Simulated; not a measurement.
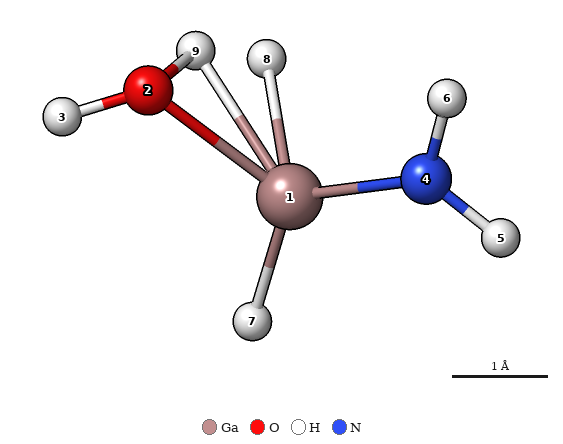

Figure 1. The starting structure (ball-and-stick view, seen at a tilt; atoms are numbered from 1 in the order of the input). Sticks mark near contacts.

**Run report: GaNH6O, molecular dynamics (part 1 of 4)**

- system: GaNH6O
- method: RHF/def2-SVP

It belongs to a series of runs on one base structure; here: dynamics from the highest image of the converged band. Figures and captions count atoms from 1; the log counts them from 0 in places.

## Input
```yaml
crystal:
  periodic: [false, false, false]
  atoms:
    - { symbol: Ga, position_ang: [-0.002113, 0.166355, -0.061514] }
    - { symbol: O, position_ang: [0.140153, 0.297157, 1.878585] }
    - { symbol: H, position_ang: [-0.46848, -0.086621, 2.494564] }
    - { symbol: "N", position_ang: [1.609086, -0.184816, -0.82332] }
    - { symbol: H, position_ang: [1.71428, -0.475353, -1.77493] }
    - { symbol: H, position_ang: [2.48044, 0.127573, -0.442794] }
    - { symbol: H, position_ang: [-1.377045, -0.336163, -0.603861] }
    - { symbol: H, position_ang: [-0.187882, 1.943667, 0.507672] }
    - { symbol: H, position_ang: [-0.096839, 1.410799, 1.360497] }
basis:
  gaussian: { orbitals: def2-SVP }
hamiltonian:
  xc: hf
md:
  timestep: 0.5
  n_steps: 200
  ensemble: nve
  temperature: 300.0
  initial_velocities: maxwell_boltzmann
  seed: 11786
```

Run on 2 threads of Arm Neoverse V2, 24 GiB of memory available, shared host.

Launch command:
```bash
dft run input.yaml --threads 2 --pin off --max-ram 3072MiB --backend cpu --events-out ev --progress --plain --runs-dir out
```

## Log
```
Engine: dft, aarch64-unknown-linux-gnu
Functional definition: HF
  exchange = exact_x
  correlation = 0
968 factors; integrals over basis functions are off by at most 4.1e-4 eV
mean field evaluation 1: about -55933.2322 eV, gradient 4.4e1 eV
mean field evaluation 2: about -55933.2745 eV, gradient 4.4e1 eV
mean field evaluation 4: about -55937.2536 eV, gradient 2.9e0 eV
mean field evaluation 8: about -55937.2862 eV, gradient 1.2e-4 eV
mean field -55937.28623834 eV, -2055.6573536045 hartree, gradient 1.0e-5 eV, S^2 0.000000; 0 other end points of the search recorded, 0 dependent functions left out
the calculation of the forces begins
reference -55937.28623834 eV, -2055.6573536045 hartree; 26, 26 occupied and 64, 64 virtual orbitals, 968 factors
md step     0: t =     0.00 fs  T =   300.0 K  F+E_penalty+E_count = -55937.28623834 eV  E_kin = 0.271446 eV  conserved = -55937.01479234 eV  (33 SCF iters)
these checks for a lower state are left out or cut short: starts, cluster_reference, orbital_swaps, neighbouring_geometries, increment
968 factors; integrals over basis functions are off by at most 4.0e-4 eV
mean field evaluation 16: about -55937.2803 eV, gradient 1.3e-3 eV
mean field -55937.28032214 eV, -2055.6571361884 hartree, gradient 2.6e-5 eV, S^2 0.000000; 0 other end points of the search recorded, 0 dependent functions left out
the calculation of the forces begins
reference -55937.28032214 eV, -2055.6571361884 hartree; 26, 26 occupied and 64, 64 virtual orbitals, 968 factors
md step     1: t =     0.50 fs  T =   293.6 K  F+E_penalty+E_count = -55937.28032214 eV  E_kin = 0.265668 eV  conserved = -55937.01465401 eV  (33 SCF iters)
[... from here on the SCF iterations and repeated set-up lines of each step are left out, up to the last step ...]
md step     2: t =     1.00 fs  T =   276.9 K  F+E_penalty+E_count = -55937.26487401 eV  E_kin = 0.250590 eV  conserved = -55937.01428436 eV  (33 SCF iters)
md step     3: t =     1.50 fs  T =   256.2 K  F+E_penalty+E_count = -55937.24564692 eV  E_kin = 0.231797 eV  conserved = -55937.01385001 eV  (33 SCF iters)
md step     4: t =     2.00 fs  T =   238.6 K  F+E_penalty+E_count = -55937.22942067 eV  E_kin = 0.215877 eV  conserved = -55937.01354328 eV  (33 SCF iters)
md step     5: t =     2.50 fs  T =   229.5 K  F+E_penalty+E_count = -55937.22109981 eV  E_kin = 0.207641 eV  conserved = -55937.01345868 eV  (33 SCF iters)
md step     6: t =     3.00 fs  T =   230.7 K  F+E_penalty+E_count = -55937.22228129 eV  E_kin = 0.208742 eV  conserved = -55937.01353893 eV  (32 SCF iters)
md step     7: t =     3.50 fs  T =   241.4 K  F+E_penalty+E_count = -55937.23209411 eV  E_kin = 0.218456 eV  conserved = -55937.01363860 eV  (32 SCF iters)
md step     8: t =     4.00 fs  T =   260.5 K  F+E_penalty+E_count = -55937.24938520 eV  E_kin = 0.235738 eV  conserved = -55937.01364720 eV  (31 SCF iters)
md step     9: t =     4.50 fs  T =   288.3 K  F+E_penalty+E_count = -55937.27445360 eV  E_kin = 0.260889 eV  conserved = -55937.01356411 eV  (32 SCF iters)
md step    10: t =     5.00 fs  T =   326.8 K  F+E_penalty+E_count = -55937.30916140 eV  E_kin = 0.295673 eV  conserved = -55937.01348857 eV  (31 SCF iters)
md step    11: t =     5.50 fs  T =   378.0 K  F+E_penalty+E_count = -55937.35553463 eV  E_kin = 0.341993 eV  conserved = -55937.01354194 eV  (32 SCF iters)
md step    12: t =     6.00 fs  T =   442.3 K  F+E_penalty+E_count = -55937.41396956 eV  E_kin = 0.400197 eV  conserved = -55937.01377214 eV  (32 SCF iters)
md step    13: t =     6.50 fs  T =   517.7 K  F+E_penalty+E_count = -55937.48246412 eV  E_kin = 0.468380 eV  conserved = -55937.01408397 eV  (31 SCF iters)
md step    14: t =     7.00 fs  T =   600.7 K  F+E_penalty+E_count = -55937.55782196 eV  E_kin = 0.543543 eV  conserved = -55937.01427868 eV  (31 SCF iters)
md step    15: t =     7.50 fs  T =   689.6 K  F+E_penalty+E_count = -55937.63818844 eV  E_kin = 0.623935 eV  conserved = -55937.01425373 eV  (31 SCF iters)
md step    16: t =     8.00 fs  T =   784.6 K  F+E_penalty+E_count = -55937.72415661 eV  E_kin = 0.709945 eV  conserved = -55937.01421199 eV  (31 SCF iters)
md step    17: t =     8.50 fs  T =   885.6 K  F+E_penalty+E_count = -55937.81585120 eV  E_kin = 0.801322 eV  conserved = -55937.01452938 eV  (32 SCF iters)
md step    18: t =     9.00 fs  T =   986.7 K  F+E_penalty+E_count = -55937.90808188 eV  E_kin = 0.892804 eV  conserved = -55937.01527765 eV  (32 SCF iters)
md step    19: t =     9.50 fs  T =  1076.2 K  F+E_penalty+E_count = -55937.98983413 eV  E_kin = 0.973790 eV  conserved = -55937.01604453 eV  (32 SCF iters)
md step    20: t =    10.00 fs  T =  1142.6 K  F+E_penalty+E_count = -55938.05022076 eV  E_kin = 1.033859 eV  conserved = -55937.01636141 eV  (35 SCF iters)
md step    21: t =    10.50 fs  T =  1181.4 K  F+E_penalty+E_count = -55938.08512154 eV  E_kin = 1.068987 eV  conserved = -55937.01613439 eV  (31 SCF iters)
md step    22: t =    11.00 fs  T =  1196.9 K  F+E_penalty+E_count = -55938.09858795 eV  E_kin = 1.082988 eV  conserved = -55937.01559954 eV  (31 SCF iters)
md step    23: t =    11.50 fs  T =  1198.5 K  F+E_penalty+E_count = -55938.09946615 eV  E_kin = 1.084438 eV  conserved = -55937.01502826 eV  (31 SCF iters)
md step    24: t =    12.00 fs  T =  1196.6 K  F+E_penalty+E_count = -55938.09726477 eV  E_kin = 1.082698 eV  conserved = -55937.01456676 eV  (31 SCF iters)
md step    25: t =    12.50 fs  T =  1199.6 K  F+E_penalty+E_count = -55938.09969232 eV  E_kin = 1.085427 eV  conserved = -55937.01426536 eV  (31 SCF iters)
md step    26: t =    13.00 fs  T =  1212.9 K  F+E_penalty+E_count = -55938.11164067 eV  E_kin = 1.097480 eV  conserved = -55937.01416029 eV  (31 SCF iters)
md step    27: t =    13.50 fs  T =  1238.1 K  F+E_penalty+E_count = -55938.13454494 eV  E_kin = 1.120254 eV  conserved = -55937.01429057 eV  (31 SCF iters)
md step    28: t =    14.00 fs  T =  1272.3 K  F+E_penalty+E_count = -55938.16585833 eV  E_kin = 1.151214 eV  conserved = -55937.01464393 eV  (31 SCF iters)
md step    29: t =    14.50 fs  T =  1309.0 K  F+E_penalty+E_count = -55938.19947177 eV  E_kin = 1.184405 eV  conserved = -55937.01506628 eV  (31 SCF iters)
md step    30: t =    15.00 fs  T =  1340.7 K  F+E_penalty+E_count = -55938.22832482 eV  E_kin = 1.213086 eV  conserved = -55937.01523912 eV  (31 SCF iters)
md step    31: t =    15.50 fs  T =  1364.3 K  F+E_penalty+E_count = -55938.24931751 eV  E_kin = 1.234462 eV  conserved = -55937.01485579 eV  (32 SCF iters)
md step    32: t =    16.00 fs  T =  1385.5 K  F+E_penalty+E_count = -55938.26764269 eV  E_kin = 1.253632 eV  conserved = -55937.01401110 eV  (32 SCF iters)
md step    33: t =    16.50 fs  T =  1416.4 K  F+E_penalty+E_count = -55938.29500486 eV  E_kin = 1.281613 eV  conserved = -55937.01339191 eV  (31 SCF iters)
md step    34: t =    17.00 fs  T =  1465.4 K  F+E_penalty+E_count = -55938.33961203 eV  E_kin = 1.325884 eV  conserved = -55937.01372828 eV  (32 SCF iters)
md step    35: t =    17.50 fs  T =  1526.4 K  F+E_penalty+E_count = -55938.39604779 eV  E_kin = 1.381130 eV  conserved = -55937.01491792 eV  (31 SCF iters)
md step    36: t =    18.00 fs  T =  1581.2 K  F+E_penalty+E_count = -55938.44681186 eV  E_kin = 1.430735 eV  conserved = -55937.01607650 eV  (32 SCF iters)
md step    37: t =    18.50 fs  T =  1611.8 K  F+E_penalty+E_count = -55938.47483305 eV  E_kin = 1.458365 eV  conserved = -55937.01646832 eV  (32 SCF iters)
md step    38: t =    19.00 fs  T =  1611.6 K  F+E_penalty+E_count = -55938.47426559 eV  E_kin = 1.458207 eV  conserved = -55937.01605904 eV  (31 SCF iters)
md step    39: t =    19.50 fs  T =  1587.2 K  F+E_penalty+E_count = -55938.45141843 eV  E_kin = 1.436144 eV  conserved = -55937.01527444 eV  (32 SCF iters)
md step    40: t =    20.00 fs  T =  1551.8 K  F+E_penalty+E_count = -55938.41865303 eV  E_kin = 1.404107 eV  conserved = -55937.01454644 eV  (32 SCF iters)
md step    41: t =    20.50 fs  T =  1518.1 K  F+E_penalty+E_count = -55938.38773363 eV  E_kin = 1.373635 eV  conserved = -55937.01409868 eV  (32 SCF iters)
md step    42: t =    21.00 fs  T =  1494.3 K  F+E_penalty+E_count = -55938.36606521 eV  E_kin = 1.352083 eV  conserved = -55937.01398177 eV  (32 SCF iters)
md step    43: t =    21.50 fs  T =  1482.6 K  F+E_penalty+E_count = -55938.35563471 eV  E_kin = 1.341463 eV  conserved = -55937.01417148 eV  (34 SCF iters)
md step    44: t =    22.00 fs  T =  1479.5 K  F+E_penalty+E_count = -55938.35331559 eV  E_kin = 1.338710 eV  conserved = -55937.01460580 eV  (32 SCF iters)
md step    45: t =    22.50 fs  T =  1477.6 K  F+E_penalty+E_count = -55938.35204278 eV  E_kin = 1.336922 eV  conserved = -55937.01512050 eV  (33 SCF iters)
md step    46: t =    23.00 fs  T =  1468.0 K  F+E_penalty+E_count = -55938.34364466 eV  E_kin = 1.328254 eV  conserved = -55937.01539111 eV  (34 SCF iters)
md step    47: t =    23.50 fs  T =  1446.6 K  F+E_penalty+E_count = -55938.32394565 eV  E_kin = 1.308900 eV  conserved = -55937.01504556 eV  (33 SCF iters)
md step    48: t =    24.00 fs  T =  1419.1 K  F+E_penalty+E_count = -55938.29811800 eV  E_kin = 1.284065 eV  conserved = -55937.01405341 eV  (33 SCF iters)
md step    49: t =    24.50 fs  T =  1400.9 K  F+E_penalty+E_count = -55938.28061519 eV  E_kin = 1.267554 eV  conserved = -55937.01306159 eV  (33 SCF iters)
md step    50: t =    25.00 fs  T =  1406.4 K  F+E_penalty+E_count = -55938.28554835 eV  E_kin = 1.272570 eV  conserved = -55937.01297844 eV  (33 SCF iters)
md step    51: t =    25.50 fs  T =  1436.6 K  F+E_penalty+E_count = -55938.31388050 eV  E_kin = 1.299899 eV  conserved = -55937.01398191 eV  (32 SCF iters)
md step    52: t =    26.00 fs  T =  1476.3 K  F+E_penalty+E_count = -55938.35102974 eV  E_kin = 1.335742 eV  conserved = -55937.01528818 eV  (33 SCF iters)
md step    53: t =    26.50 fs  T =  1505.1 K  F+E_penalty+E_count = -55938.37791028 eV  E_kin = 1.361878 eV  conserved = -55937.01603205 eV  (33 SCF iters)
md step    54: t =    27.00 fs  T =  1511.4 K  F+E_penalty+E_count = -55938.38354879 eV  E_kin = 1.367577 eV  conserved = -55937.01597134 eV  (32 SCF iters)
md step    55: t =    27.50 fs  T =  1496.1 K  F+E_penalty+E_count = -55938.36909672 eV  E_kin = 1.353706 eV  conserved = -55937.01539068 eV  (33 SCF iters)
md step    56: t =    28.00 fs  T =  1469.0 K  F+E_penalty+E_count = -55938.34388522 eV  E_kin = 1.329170 eV  conserved = -55937.01471567 eV  (33 SCF iters)
md step    57: t =    28.50 fs  T =  1441.9 K  F+E_penalty+E_count = -55938.31894217 eV  E_kin = 1.304671 eV  conserved = -55937.01427117 eV  (32 SCF iters)
md step    58: t =    29.00 fs  T =  1423.1 K  F+E_penalty+E_count = -55938.30185553 eV  E_kin = 1.287659 eV  conserved = -55937.01419696 eV  (33 SCF iters)
md step    59: t =    29.50 fs  T =  1414.5 K  F+E_penalty+E_count = -55938.29438174 eV  E_kin = 1.279897 eV  conserved = -55937.01448503 eV  (32 SCF iters)
md step    60: t =    30.00 fs  T =  1411.8 K  F+E_penalty+E_count = -55938.29248266 eV  E_kin = 1.277467 eV  conserved = -55937.01501565 eV  (33 SCF iters)
md step    61: t =    30.50 fs  T =  1406.4 K  F+E_penalty+E_count = -55938.28811622 eV  E_kin = 1.272516 eV  conserved = -55937.01560015 eV  (32 SCF iters)
md step    62: t =    31.00 fs  T =  1388.7 K  F+E_penalty+E_count = -55938.27245123 eV  E_kin = 1.256516 eV  conserved = -55937.01593479 eV  (32 SCF iters)
md step    63: t =    31.50 fs  T =  1354.0 K  F+E_penalty+E_count = -55938.24077526 eV  E_kin = 1.225121 eV  conserved = -55937.01565465 eV  (32 SCF iters)
md step    64: t =    32.00 fs  T =  1307.8 K  F+E_penalty+E_count = -55938.19795398 eV  E_kin = 1.183342 eV  conserved = -55937.01461160 eV  (34 SCF iters)
md step    65: t =    32.50 fs  T =  1267.5 K  F+E_penalty+E_count = -55938.16013489 eV  E_kin = 1.146875 eV  conserved = -55937.01325972 eV  (32 SCF iters)
md step    66: t =    33.00 fs  T =  1254.3 K  F+E_penalty+E_count = -55938.14750283 eV  E_kin = 1.134939 eV  conserved = -55937.01256403 eV  (32 SCF iters)
md step    67: t =    33.50 fs  T =  1278.7 K  F+E_penalty+E_count = -55938.17010646 eV  E_kin = 1.156962 eV  conserved = -55937.01314468 eV  (34 SCF iters)
md step    68: t =    34.00 fs  T =  1331.0 K  F+E_penalty+E_count = -55938.21894574 eV  E_kin = 1.204338 eV  conserved = -55937.01460757 eV  (34 SCF iters)
md step    69: t =    34.50 fs  T =  1387.7 K  F+E_penalty+E_count = -55938.27158694 eV  E_kin = 1.255612 eV  conserved = -55937.01597534 eV  (32 SCF iters)
md step    70: t =    35.00 fs  T =  1425.6 K  F+E_penalty+E_count = -55938.30650642 eV  E_kin = 1.289952 eV  conserved = -55937.01655409 eV  (32 SCF iters)
md step    71: t =    35.50 fs  T =  1434.1 K  F+E_penalty+E_count = -55938.31385833 eV  E_kin = 1.297597 eV  conserved = -55937.01626130 eV  (33 SCF iters)
md step    72: t =    36.00 fs  T =  1416.8 K  F+E_penalty+E_count = -55938.29739062 eV  E_kin = 1.281981 eV  conserved = -55937.01540995 eV  (32 SCF iters)
md step    73: t =    36.50 fs  T =  1387.4 K  F+E_penalty+E_count = -55938.26985125 eV  E_kin = 1.255387 eV  conserved = -55937.01446386 eV  (32 SCF iters)
md step    74: t =    37.00 fs  T =  1361.6 K  F+E_penalty+E_count = -55938.24581375 eV  E_kin = 1.231975 eV  conserved = -55937.01383895 eV  (31 SCF iters)
md step    75: t =    37.50 fs  T =  1349.8 K  F+E_penalty+E_count = -55938.23511605 eV  E_kin = 1.221339 eV  conserved = -55937.01377714 eV  (32 SCF iters)
md step    76: t =    38.00 fs  T =  1353.5 K  F+E_penalty+E_count = -55938.23899937 eV  E_kin = 1.224715 eV  conserved = -55937.01428423 eV  (31 SCF iters)
md step    77: t =    38.50 fs  T =  1364.7 K  F+E_penalty+E_count = -55938.24993812 eV  E_kin = 1.234798 eV  conserved = -55937.01514003 eV  (32 SCF iters)
md step    78: t =    39.00 fs  T =  1369.6 K  F+E_penalty+E_count = -55938.25513262 eV  E_kin = 1.239202 eV  conserved = -55937.01593079 eV  (33 SCF iters)
md step    79: t =    39.50 fs  T =  1355.9 K  F+E_penalty+E_count = -55938.24303056 eV  E_kin = 1.226884 eV  conserved = -55937.01614650 eV  (32 SCF iters)
md step    80: t =    40.00 fs  T =  1321.3 K  F+E_penalty+E_count = -55938.21104653 eV  E_kin = 1.195583 eV  conserved = -55937.01546395 eV  (32 SCF iters)
md step    81: t =    40.50 fs  T =  1277.4 K  F+E_penalty+E_count = -55938.16998729 eV  E_kin = 1.155823 eV  conserved = -55937.01416424 eV  (33 SCF iters)
md step    82: t =    41.00 fs  T =  1244.7 K  F+E_penalty+E_count = -55938.13937909 eV  E_kin = 1.126221 eV  conserved = -55937.01315848 eV  (32 SCF iters)
md step    83: t =    41.50 fs  T =  1238.8 K  F+E_penalty+E_count = -55938.13407304 eV  E_kin = 1.120866 eV  conserved = -55937.01320703 eV  (32 SCF iters)
md step    84: t =    42.00 fs  T =  1259.0 K  F+E_penalty+E_count = -55938.15333446 eV  E_kin = 1.139180 eV  conserved = -55937.01415445 eV  (33 SCF iters)
md step    85: t =    42.50 fs  T =  1290.4 K  F+E_penalty+E_count = -55938.18286675 eV  E_kin = 1.167624 eV  conserved = -55937.01524245 eV  (33 SCF iters)
md step    86: t =    43.00 fs  T =  1315.0 K  F+E_penalty+E_count = -55938.20575440 eV  E_kin = 1.189852 eV  conserved = -55937.01590219 eV  (35 SCF iters)
md step    87: t =    43.50 fs  T =  1321.1 K  F+E_penalty+E_count = -55938.21131620 eV  E_kin = 1.195323 eV  conserved = -55937.01599299 eV  (34 SCF iters)
md step    88: t =    44.00 fs  T =  1306.5 K  F+E_penalty+E_count = -55938.19775409 eV  E_kin = 1.182141 eV  conserved = -55937.01561321 eV  (34 SCF iters)
md step    89: t =    44.50 fs  T =  1277.4 K  F+E_penalty+E_count = -55938.17079368 eV  E_kin = 1.155829 eV  conserved = -55937.01496474 eV  (34 SCF iters)
md step    90: t =    45.00 fs  T =  1244.6 K  F+E_penalty+E_count = -55938.14044365 eV  E_kin = 1.126126 eV  conserved = -55937.01431752 eV  (33 SCF iters)
md step    91: t =    45.50 fs  T =  1218.7 K  F+E_penalty+E_count = -55938.11667010 eV  E_kin = 1.102711 eV  conserved = -55937.01395860 eV  (33 SCF iters)
md step    92: t =    46.00 fs  T =  1205.6 K  F+E_penalty+E_count = -55938.10493472 eV  E_kin = 1.090853 eV  conserved = -55937.01408180 eV  (33 SCF iters)
md step    93: t =    46.50 fs  T =  1203.2 K  F+E_penalty+E_count = -55938.10330229 eV  E_kin = 1.088635 eV  conserved = -55937.01466705 eV  (32 SCF iters)
md step    94: t =    47.00 fs  T =  1201.9 K  F+E_penalty+E_count = -55938.10291339 eV  E_kin = 1.087488 eV  conserved = -55937.01542561 eV  (32 SCF iters)
md step    95: t =    47.50 fs  T =  1190.0 K  F+E_penalty+E_count = -55938.09259036 eV  E_kin = 1.076713 eV  conserved = -55937.01587785 eV  (32 SCF iters)
md step    96: t =    48.00 fs  T =  1161.1 K  F+E_penalty+E_count = -55938.06620003 eV  E_kin = 1.050594 eV  conserved = -55937.01560583 eV  (32 SCF iters)
md step    97: t =    48.50 fs  T =  1120.6 K  F+E_penalty+E_count = -55938.02862017 eV  E_kin = 1.013961 eV  conserved = -55937.01465958 eV  (33 SCF iters)
md step    98: t =    49.00 fs  T =  1084.2 K  F+E_penalty+E_count = -55937.99468456 eV  E_kin = 0.981020 eV  conserved = -55937.01366418 eV  (32 SCF iters)
md step    99: t =    49.50 fs  T =  1068.1 K  F+E_penalty+E_count = -55937.97980045 eV  E_kin = 0.966468 eV  conserved = -55937.01333263 eV  (33 SCF iters)
md step   100: t =    50.00 fs  T =  1078.1 K  F+E_penalty+E_count = -55937.98935948 eV  E_kin = 0.975531 eV  conserved = -55937.01382849 eV  (32 SCF iters)
md step   101: t =    50.50 fs  T =  1106.7 K  F+E_penalty+E_count = -55938.01606406 eV  E_kin = 1.001330 eV  conserved = -55937.01473424 eV  (32 SCF iters)
md step   102: t =    51.00 fs  T =  1138.6 K  F+E_penalty+E_count = -55938.04576006 eV  E_kin = 1.030213 eV  conserved = -55937.01554674 eV  (33 SCF iters)
md step   103: t =    51.50 fs  T =  1159.6 K  F+E_penalty+E_count = -55938.06516328 eV  E_kin = 1.049195 eV  conserved = -55937.01596835 eV  (33 SCF iters)
md step   104: t =    52.00 fs  T =  1161.5 K  F+E_penalty+E_count = -55938.06683383 eV  E_kin = 1.050916 eV  conserved = -55937.01591771 eV  (33 SCF iters)
md step   105: t =    52.50 fs  T =  1144.1 K  F+E_penalty+E_count = -55938.05072652 eV  E_kin = 1.035245 eV  conserved = -55937.01548103 eV  (33 SCF iters)
md step   106: t =    53.00 fs  T =  1114.2 K  F+E_penalty+E_count = -55938.02299356 eV  E_kin = 1.008144 eV  conserved = -55937.01484914 eV  (34 SCF iters)
md step   107: t =    53.50 fs  T =  1081.7 K  F+E_penalty+E_count = -55937.99298463 eV  E_kin = 0.978721 eV  conserved = -55937.01426396 eV  (33 SCF iters)
```

The run behind this (9 atoms in its input) took 2.5 min on 2 threads of Arm Neoverse V2. The machine was shared, and the program was a development build.
